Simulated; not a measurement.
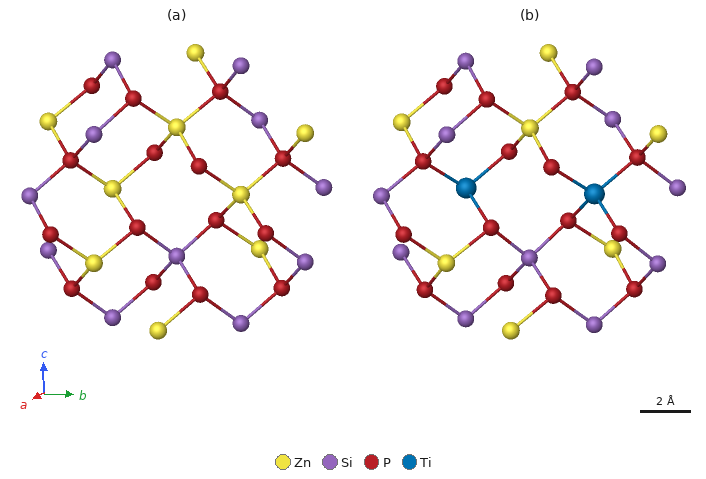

Left: perfect ZnSiP2. Right: the same region with a pair of point defects, after relaxing the atoms in a supercell of 64 sites. The picture is a ball-and-stick view of the atoms within 6.0 Å of one point, in a slice 5.0 Å thick across the line of sight, seen slightly off an axis.

All numbers below come from DFT, PBEsol, PAW, plane waves. (plane-wave cutoff 420 eV; k-point mesh 1 × 1 × 1; mesh shifted by (0.25, 0.25, 0.25); no spin polarisation) Fermi-Dirac smearing of 0.01 eV. The axes drawn are those of the host's conventional cell.

### What kind of defect was made?

Two zinc atoms are replaced by titanium, the two sites 5.4 Å apart.

The charge state of the cell is 0.

### How does the lattice respond?

One site: in the host the Zn atom has 4 P at 2.35 Å; the Ti atom ends with 4 P at 2.36 to 2.40 Å. The other site: in the host the Zn atom has 4 P at 2.35 Å; the Ti atom ends with 4 P at 2.36 to 2.40 Å. Of the host's atoms, a phosphorus atom moves furthest from its site, by 0.09 Å.

Time and hardware: the PBEsol relaxation behind this (64 atoms in its input) took 42 s of wall time on 7 threads of Arm Neoverse V2. Command: `dft run in.yaml --threads 7 --pin off --max-ram 13300MiB --runs-dir r --events-out ev --progress --plain`. The machine was shared with other jobs. The program was a development build.
